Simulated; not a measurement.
C$_{2}$H$_{6}$FNSi

```xyz
11

C    -0.0617    2.0112    0.7693
N    -0.6431    0.8844    0.6530
Si    0.4080   -0.3990    0.1980
C    -0.4231   -1.5540   -0.8558
F     1.6501    0.2319   -0.6420
H    -0.7517    2.9254    1.0332
H     0.9840    2.2978    0.5948
H     1.0075   -1.0166    1.4356
H     0.1376   -2.3782   -1.1418
H    -0.8802   -1.0661   -1.7245
H    -1.3621   -1.9937   -0.2992
```

The fields and orbitals are those of the mean-field reference, not of the correlated method.

These are results of MP2, Gaussian basis, not measurements.

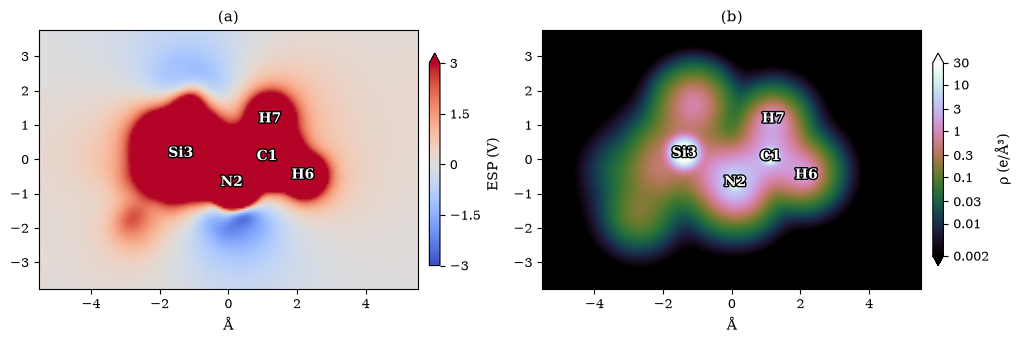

Figure 1. (a) molecular electrostatic potential; (b) electron density on the plane of atoms H6, C1 and H7.

What does the map show?

Answer.
- The plane passes through C, N, Si and H nuclei.
- C–N (1.27 Å): the density is about 2.8 e/Å³ at the midpoint.
- Si–N (1.72 Å): ρ is about 1.2 e/Å³ halfway.
- In this plane, outside the dense part of the molecule, the potential is most negative (−2.5 V) near N2.

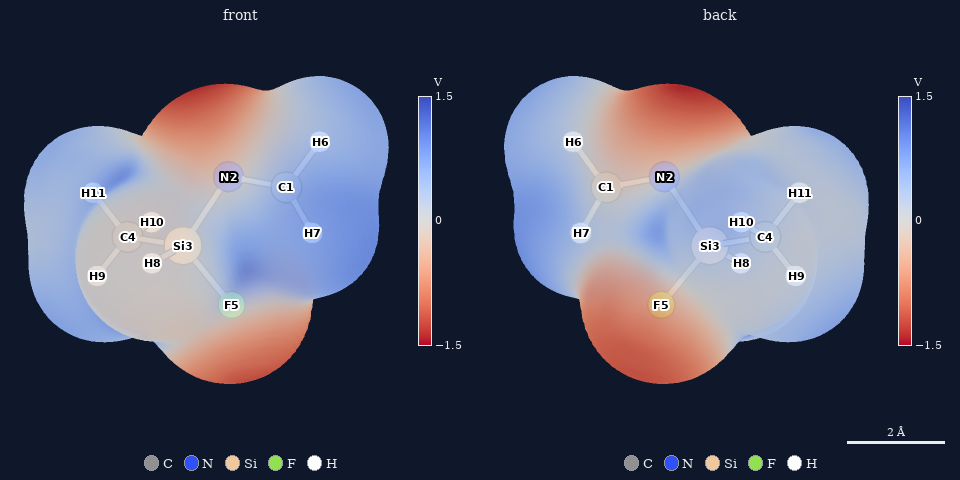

Figure 2. The molecular electrostatic potential painted on the density surface at 0.001 e/bohr³, seen from the front and from behind; the colour scale runs from red (negative) to blue (positive).

Where is the surface potential most negative and most positive?

Answer. The most negative region (about −1.3 V, or −30 kcal/mol for a unit charge) lies over N2, the most positive (about +0.9 V, or +21 kcal/mol for a unit charge) over Si3 and H7. N2 is a likely acceptor of a hydrogen bond.

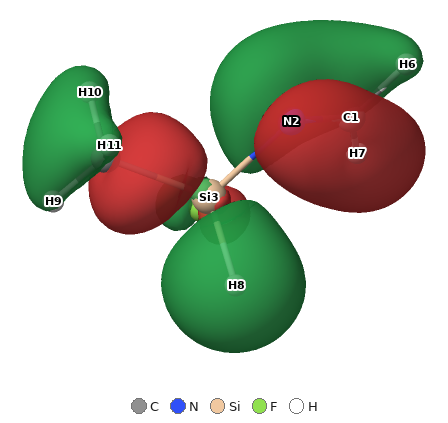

Figure 3. The HOMO−1 at ±0.08 Å⁻³ᐟ² (green and red are the two phases), seen at a tilt.

What is the character of this orbital?

Answer. Its weight (Hirshfeld) is mainly on N2 (about 30 %), C1 (about 20 %), Si3 (about 15 %), H8 (about 15 %) and C4 (about 10 %). Its energy is −12.15 eV.

Run time: the run behind this (11 atoms in its input) needed 6.4 s of wall time on one thread of Arm Neoverse V1. The host was shared with other jobs. The program was a development build.
